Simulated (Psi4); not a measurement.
Single-point calculation, with input and output: ZrHSCl3

ZrHSCl3, SMILES [SH][Zr]([Cl])([Cl])[Cl], computed with HF/def2-TZVP, RHF, core potentials def2 (Psi4 1.11).

The geometry comes from this level: PBE0-D4/def2-TZVP.

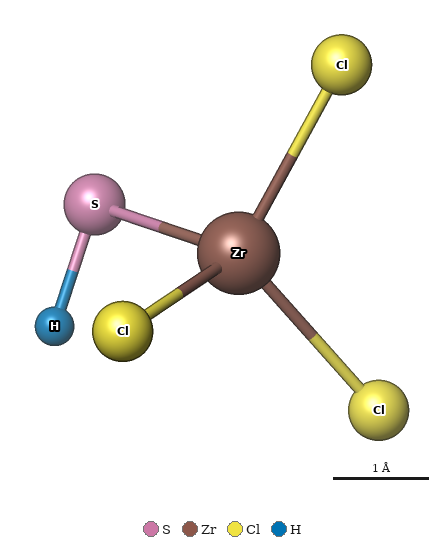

*The input geometry (ball-and-stick view, seen at a tilt). Sticks mark near contacts.*

### Input file (cl3hszr.in)
```
memory 1.6 GB

molecule mol {
  S     -1.764400     0.868400    -0.029200
  Zr     0.503300     0.052400     0.049100
  Cl     1.829800     1.899000     0.490400
  Cl     0.662300    -1.565900     1.709100
  Cl     1.018400    -0.934900    -1.990300
  H     -2.207300    -0.382900    -0.275200
  symmetry c1
}

set basis def2-TZVP
set scf_type df
set diis false
set scf_initial_accelerator none
set maxiter 80

e_tot = energy('hf')
```

Machine: 1 thread of AMD EPYC (Zen 5), 16 GiB of memory available, shared host.

Launched with:
```bash
psi4 -n 1 cl3hszr.in cl3hszr.out
```

### Output
```
Psi4 1.11 release

   => Loading Basis Set <=

    Name: DEF2-TZVP
    Role: ORBITAL
    Keyword: BASIS

    !!!  WARNING: ECP capability is in beta. Please check occupations closely.  !!!

         ---------------------------------------------------------
                                   SCF
                              RHF Reference
                        1 Threads,   1525 MiB Core
         ---------------------------------------------------------

  ==> Geometry <==

    Molecular point group: c1
    Full point group: C1

    Geometry (in Angstrom), charge = 0, multiplicity = 1:

       Center              X                  Y                   Z               Mass
    ------------   -----------------  -----------------  -----------------  -----------------
         S           -2.244537600523     0.819910842613    -0.075377679075    31.972071174400
         ZR           0.023162399477     0.003910842613     0.002922320925    89.904697700000
         CL           1.349662399477     1.850510842613     0.444222320925    34.968852682000
         CL           0.182162399477    -1.614389157387     1.662922320925    34.968852682000
         CL           0.538262399477    -0.983389157387    -2.036477679075    34.968852682000
         H           -2.687437600523    -0.431389157387    -0.321377679075     1.007825032230

  Running in c1 symmetry.

  Rotational constants: A =      0.03428  B =      0.03304  C =      0.03271 [cm^-1]
  Rotational constants: A =   1027.70575  B =    990.51320  C =    980.56003 [MHz]
  Nuclear repulsion =  429.823415635808374

  Charge       = 0
  Multiplicity = 1
  Electrons    = 80
  Nalpha       = 40
  Nbeta        = 40

  ==> Algorithm <==

  SCF Algorithm Type is DF.
  DIIS disabled.
  MOM disabled.
  Fractional occupation disabled.
  Guess Type is SAD.
  Energy threshold   = 1.00e-06
  Density threshold  = 1.00e-06
  Integral threshold = 1.00e-12

  ==> Primary Basis <==

  Basis Set: DEF2-TZVP
    Blend: DEF2-TZVP
    Number of shells: 70
    Number of basis functions: 194
    Number of Cartesian functions: 220
    Spherical Harmonics?: true
    Max angular momentum: 3

  Core potential: DEF2-TZVP
    Number of shells: 4
    Number of ECP primitives: 14
    Number of ECP core electrons: 28
    Max angular momentum: 3

   => Loading Basis Set <=

    Name: (DEF2-TZVP AUX)
    Role: JKFIT
    Keyword: DF_BASIS_SCF

  ==> Integral Setup <==

  DFHelper Memory: AOs need 0.215 GiB; user supplied 1.118 GiB.
  SCF_SUBTYPE=INCORE selected. In-core MEM_DF algorithm will be used.
  Using in-core AOs.

  ==> MemDFJK: Density-Fitted J/K Matrices <==

    J tasked:                   Yes
    K tasked:                   Yes
    wK tasked:                   No
    Memory [MiB]:              1144
    Algorithm:                 Core
    Schwarz Cutoff:           1E-12
    Mask sparsity (%):       9.5015
    Fitting Condition:        1E-10

   => Auxiliary Basis Set <=

  Basis Set: (DEF2-TZVP AUX)
    Blend: DEF2-UNIVERSAL-JKFIT
    Number of shells: 207
    Number of basis functions: 785
    Number of Cartesian functions: 1024
    Spherical Harmonics?: true
    Max angular momentum: 6

  Minimum eigenvalue in the overlap matrix is 5.6872865436E-03.
  Reciprocal condition number of the overlap matrix is 1.1373465663E-03.
    Using symmetric orthogonalization.

  ==> Pre-Iterations <==

  SCF Guess: Superposition of Atomic Densities via on-the-fly atomic UHF (no occupation information).

   -------------------------
    Irrep   Nso     Nmo
   -------------------------
     A        194     194
   -------------------------
    Total     194     194
   -------------------------

  ==> Iterations <==

                           Total Energy        Delta E     RMS |[F,P]|

   @DF-RHF iter SAD: -1822.99239361454329   -1.82299e+03   0.00000e+00
   @DF-RHF iter   1: -1823.33775285170918   -3.45359e-01   2.86958e-03
   @DF-RHF iter   2: -1823.39904553413726   -6.12927e-02   2.29607e-03
   @DF-RHF iter   3: -1823.43832637281344   -3.92808e-02   1.72535e-03
   @DF-RHF iter   4: -1823.44870582047429   -1.03794e-02   1.56842e-03
   @DF-RHF iter   5: -1823.46602693644400   -1.73211e-02   1.25448e-03
   @DF-RHF iter   6: -1823.47273698899767   -6.71005e-03   1.11531e-03
   @DF-RHF iter   7: -1823.48127783131054   -8.54084e-03   9.04973e-04
   @DF-RHF iter   8: -1823.48525656539778   -3.97873e-03   7.88724e-04
   @DF-RHF iter   9: -1823.48941241743069   -4.15585e-03   6.45388e-04
   @DF-RHF iter  10: -1823.49159726242124   -2.18484e-03   5.55124e-04
   @DF-RHF iter  11: -1823.49360558538592   -2.00832e-03   4.57073e-04
   @DF-RHF iter  12: -1823.49475429523454   -1.14871e-03   3.89779e-04
   @DF-RHF iter  13: -1823.49572452333109   -9.70228e-04   3.22446e-04
   @DF-RHF iter  14: -1823.49631361700767   -5.89094e-04   2.73414e-04
   @DF-RHF iter  15: -1823.49678353815716   -4.69921e-04   2.26976e-04
   @DF-RHF iter  16: -1823.49708122304150   -2.97685e-04   1.91729e-04
   @DF-RHF iter  17: -1823.49730957728411   -2.28354e-04   1.59574e-04
   @DF-RHF iter  18: -1823.49745865444697   -1.49077e-04   1.34445e-04
   @DF-RHF iter  19: -1823.49756996549354   -1.11311e-04   1.12106e-04
   @DF-RHF iter  20: -1823.49764419793746   -7.42324e-05   9.42848e-05
   @DF-RHF iter  21: -1823.49769859608568   -5.43981e-05   7.87232e-05
   @DF-RHF iter  22: -1823.49773542398543   -3.68279e-05   6.61279e-05
   @DF-RHF iter  23: -1823.49776206190381   -2.66379e-05   5.52660e-05
   @DF-RHF iter  24: -1823.49778028841615   -1.82265e-05   4.63844e-05
   @DF-RHF iter  25: -1823.49779335224684   -1.30638e-05   3.87916e-05
   @DF-RHF iter  26: -1823.49780235800904   -9.00576e-06   3.25384e-05
   @DF-RHF iter  27: -1823.49780877189937   -6.41389e-06   2.72250e-05
   @DF-RHF iter  28: -1823.49781321673731   -4.44484e-06   2.28269e-05
   @DF-RHF iter  29: -1823.49781636825219   -3.15151e-06   1.91058e-05
   @DF-RHF iter  30: -1823.49781856036043   -2.19211e-06   1.60147e-05
   @DF-RHF iter  31: -1823.49782010977151   -1.54941e-06   1.34073e-05
   @DF-RHF iter  32: -1823.49782119030215   -1.08053e-06   1.12359e-05
   @DF-RHF iter  33: -1823.49782195236685   -7.62065e-07   9.40807e-06
   @DF-RHF iter  34: -1823.49782248478846   -5.32422e-07   7.88328e-06
   @DF-RHF iter  35: -1823.49782285971241   -3.74924e-07   6.60161e-06
   @DF-RHF iter  36: -1823.49782312199090   -2.62278e-07   5.53113e-06
   @DF-RHF iter  37: -1823.49782330649464   -1.84504e-07   4.63226e-06
   @DF-RHF iter  38: -1823.49782343567244   -1.29178e-07   3.88084e-06
   @DF-RHF iter  39: -1823.49782352646662   -9.07942e-08   3.25035e-06
   @DF-RHF iter  40: -1823.49782359008600   -6.36194e-08   2.72297e-06
   @DF-RHF iter  41: -1823.49782363478289   -4.46969e-08   2.28068e-06
   @DF-RHF iter  42: -1823.49782366610270   -3.13198e-08   1.91056e-06
   @DF-RHF iter  43: -1823.49782368810907   -2.20064e-08   1.60028e-06
   @DF-RHF iter  44: -1823.49782370353228   -1.54232e-08   1.34055e-06
   @DF-RHF iter  45: -1823.49782371435595   -1.08237e-08   1.12286e-06
   @DF-RHF iter  46: -1823.49782372195364   -7.59769e-09   9.40601e-07
  Energy and wave function converged.

  ==> Post-Iterations <==

    Orbital Energies [Eh]
    ---------------------

    Doubly Occupied:

       1A   -104.846147     2A   -104.841275     3A   -104.841206
       4A    -91.965410     5A    -10.576522     6A    -10.571621
       7A    -10.571554     8A     -8.972942     9A     -8.042754
      10A     -8.042215    11A     -8.042184    12A     -8.037877
      13A     -8.037809    14A     -8.037329    15A     -8.037313
      16A     -8.037261    17A     -8.037246    18A     -6.654078
      19A     -6.653251    20A     -6.652770    21A     -2.664166
      22A     -1.643271    23A     -1.640995    24A     -1.637219
      25A     -1.098487    26A     -1.086892    27A     -1.085048
      28A     -0.968037    29A     -0.569440    30A     -0.545404
      31A     -0.534785    32A     -0.533352    33A     -0.510956
      34A     -0.510227    35A     -0.501893    36A     -0.488794
      37A     -0.485666    38A     -0.473959    39A     -0.452728
      40A     -0.405301

    Virtual:

      41A      0.031568    42A      0.041769    43A      0.054596
      44A      0.056850    45A      0.058019    46A      0.063677
      47A      0.083995    48A      0.091003    49A      0.091517
      50A      0.160083    51A      0.223745    52A      0.228455
      53A      0.246208    54A      0.265584    55A      0.269438
      56A      0.270017    57A      0.282726    58A      0.292897
      59A      0.294655    60A      0.369010    61A      0.402060
      62A      0.438311    63A      0.446824    64A      0.462879
      65A      0.466792    66A      0.503751    67A      0.517079
      68A      0.527033    69A      0.537084    70A      0.540012
      71A      0.557199    72A      0.560712    73A      0.561926
      74A      0.571594    75A      0.585321    76A      0.594017
      77A      0.608888    78A      0.613236    79A      0.618055
      80A      0.629726    81A      0.635185    82A      0.642704
      83A      0.649391    84A      0.699812    85A      0.704797
      86A      0.714833    87A      0.758457    88A      0.778825
      89A      0.779007    90A      0.818809    91A      0.818934
      92A      0.844156    93A      1.009540    94A      1.010881
      95A      1.011268    96A      1.029289    97A      1.131160
      98A      1.141296    99A      1.155688   100A      1.158457
     101A      1.180899   102A      1.191129   103A      1.192338
     104A      1.202401   105A      1.217953   106A      1.224918
     107A      1.231537   108A      1.258515   109A      1.492853
     110A      1.606741   111A      1.617589   112A      1.643936
     113A      1.662257   114A      1.699640   115A      1.759716
     116A      1.785008   117A      1.858748   118A      1.861812
     119A      1.880396   120A      1.935842   121A      2.027019
     122A      2.050855   123A      2.070404   124A      2.073144
     125A      2.078822   126A      2.095726   127A      2.103920
     128A      2.120057   129A      2.124178   130A      2.132321
     131A      2.161304   132A      2.163496   133A      2.172452
     134A      2.183158   135A      2.201882   136A      2.232086
     137A      2.242938   138A      2.249611   139A      2.253667
     140A      2.256026   141A      2.262191   142A      2.366431
     143A      2.382634   144A      2.383136   145A      2.385305
     146A      2.387540   147A      2.387718   148A      2.388390
     149A      2.388687   150A      2.397068   151A      2.404468
     152A      2.408873   153A      2.423828   154A      2.438640
     155A      2.496200   156A      2.528969   157A      2.537810
     158A      2.550366   159A      2.557906   160A      2.562769
     161A      2.563224   162A      2.574031   163A      2.610820
     164A      2.614131   165A      2.615996   166A      2.622374
     167A      2.625867   168A      2.636364   169A      2.649490
     170A      2.662068   171A      2.843080   172A      2.969235
     173A      3.163632   174A      3.193499   175A      3.277687
     176A      3.279320   177A      9.557338   178A      9.635272
     179A      9.747159   180A     11.481797   181A     11.489526
     182A     11.491493   183A     11.506195   184A     11.527228
     185A     11.533048   186A     11.618104   187A     11.699362
     188A     11.700310   189A     19.511375   190A     20.307772
     191A     25.752154   192A     25.776887   193A     25.834535
     194A     72.586078

    Final Occupation by Irrep:
              A
    DOCC [    40 ]
    NA   [    40 ]
    NB   [    40 ]

  @DF-RHF Final Energy: -1823.49782372195364

   => Energetics <=

    Nuclear Repulsion Energy =            429.8234156358083737
    One-Electron Energy =               -3391.9717082037045657
    Two-Electron Energy =                1138.6504688459424415
    Total Energy =                      -1823.4978237219536368

Computation Completed

Properties will be evaluated at   0.000000,   0.000000,   0.000000 [a0]

Properties computed using the SCF density matrix

 Multipole Moments:

 ------------------------------------------------------------------------------------
     Multipole            Electronic (a.u.)      Nuclear  (a.u.)        Total (a.u.)
 ------------------------------------------------------------------------------------

 L = 1.  Multiply by 2.5417464519 to convert [e a0] to [Debye]
 Dipole X            :          5.7236407           -5.9159918           -0.1923511
 Dipole Y            :         -0.2146408            0.0577640           -0.1568768
 Dipole Z            :          0.5072744           -0.5499374           -0.0426630
 Magnitude           :                                                    0.2518520

 ------------------------------------------------------------------------------------

	total time  =         10 seconds =       0.17 minutes

    Psi4 run time: 0:00:10.38
```

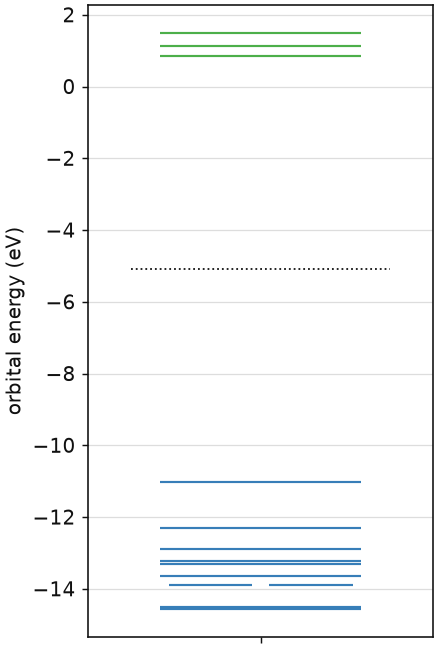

*Orbital energies near the frontier; the dotted line parts filled from empty levels, and levels within 0.02 eV of each other stand side by side.*

Highest filled −11.03 eV, lowest empty 0.86 eV, 11.89 eV apart.

### Results in brief

```tsv
quantity	value
outcome	converged
total energy	−1823.497824 hartree
basis functions	194
HOMO	−11.03 eV
LUMO	0.86 eV
dipole moment	0.64 D
wall time	11 s
peak memory	0.48 GiB
```
